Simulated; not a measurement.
BH5O2Si2 (SMILES B1O[SiH2]O[SiH2]1)

```xyz
10

B    -1.2305    1.2043   -0.5300
O    -0.4504    0.1662   -0.9183
O     0.6469    0.6669    1.4259
Si    0.7925   -0.3553    0.1326
Si   -0.5985    1.8286    1.3157
H    -2.1129    1.5799   -1.2679
H     0.5279   -1.7694    0.4958
H     2.0894   -0.1976   -0.5707
H    -1.5433    1.6538    2.4611
H    -0.0094    3.1990    1.4135
```

Geometry: PBE0-D3(BJ)/def2-SVP.

Level of theory: isolated molecule in a Gaussian basis; Kohn-Sham density functional theory, functional PBE0.

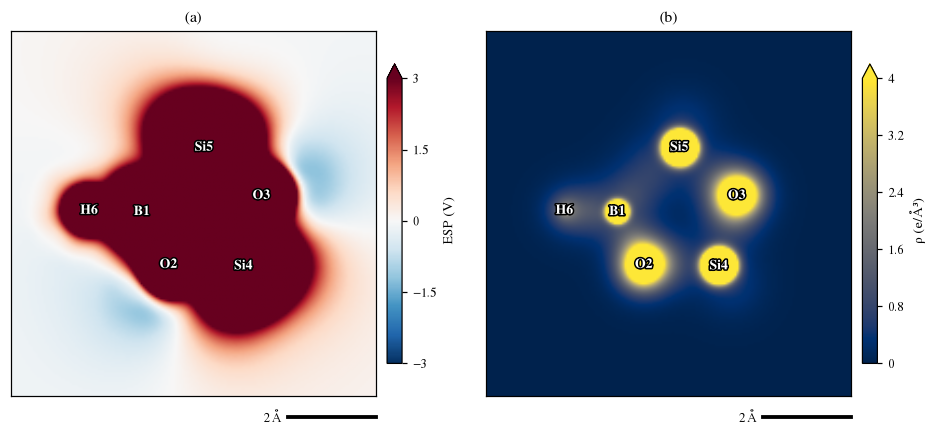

Figure 1. (a) molecular electrostatic potential; (b) electron density on the plane of atoms Si5, B1 and H6.

Question: What does the map show?

Answer:
- Atoms in the plane: B, O, Si and H.
- B–O (1.36 Å): ρ at the midpoint is about 2.1 e/Å³.
- Si–O (1.65 Å): ρ at the midpoint is about 1.2 e/Å³.
- Si–B (2.05 Å): ρ at the midpoint is about 0.79 e/Å³.
- B–H (1.21 Å): ρ is about 1.2 e/Å³ halfway.
- Si–O (1.71 Å): the density is about 1 e/Å³ at the midpoint.
- In this plane, outside the dense part of the molecule, the potential is most negative (−1.2 V) near O3.

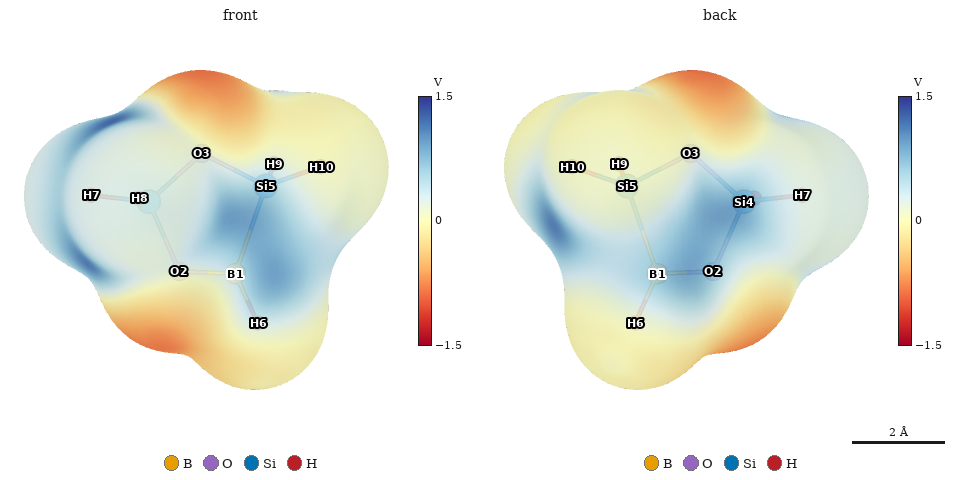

Figure 2. The molecular electrostatic potential painted on the density surface at 0.001 e/bohr³, seen from the front and from behind; the colour scale runs from red (negative) to blue (positive).

Question: Describe the electrostatic potential map.

Answer: The most negative region (about −0.8 V, or −18 kcal/mol for a unit charge) lies over O2 and O3, the most positive (about +1.2 V, or +28 kcal/mol for a unit charge) over Si4 and Si5.

Question: How polar is the molecule by this calculation?

Answer: Its dipole moment is 0.23 D.

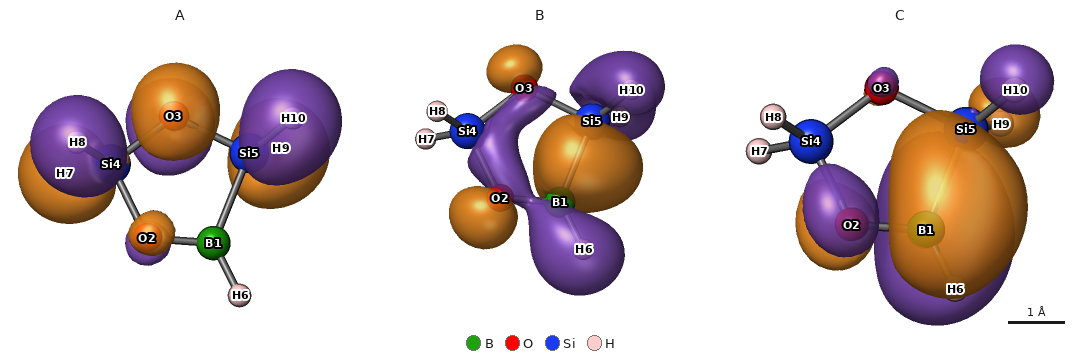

Figure 3. Three frontier orbitals at ±0.08 Å⁻³ᐟ² (orange and purple are the two phases), in no order.

Question: Which picture is the HOMO−1, the HOMO and the LUMO?

Answer: A is the HOMO−1 (−8.76 eV). It lies mainly on O3 (about 30 %), Si5 (about 15 %), Si4 (about 10 %), H9 (about 10 %), H10 (about 10 %), H7 (about 10 %) and H8 (about 10 %). B is the HOMO (−7.68 eV). By Hirshfeld shares it lies mainly on Si5 (about 30 %), B1 (about 30 %), O2 (about 15 %) and H6 (about 10 %). C is the LUMO (−1.35 eV). It lies mainly on B1 (about 50 %), Si5 (about 20 %), O2 (about 15 %) and H6 (about 5 %).

Question: What is the HOMO–LUMO gap?

Answer: 6.33 eV between the orbital energies.

Run time: the run behind this (10 atoms in its input) needed 13 s on 2 threads of Intel Xeon Platinum 8259CL (Skylake/Cascade Lake). The command was `dft run input.yaml --threads 2 --pin off --max-ram 4350MiB --events-out events.jsonl --progress --plain --runs-dir runs`. The host was shared, so the time is rough. The program was a development build.
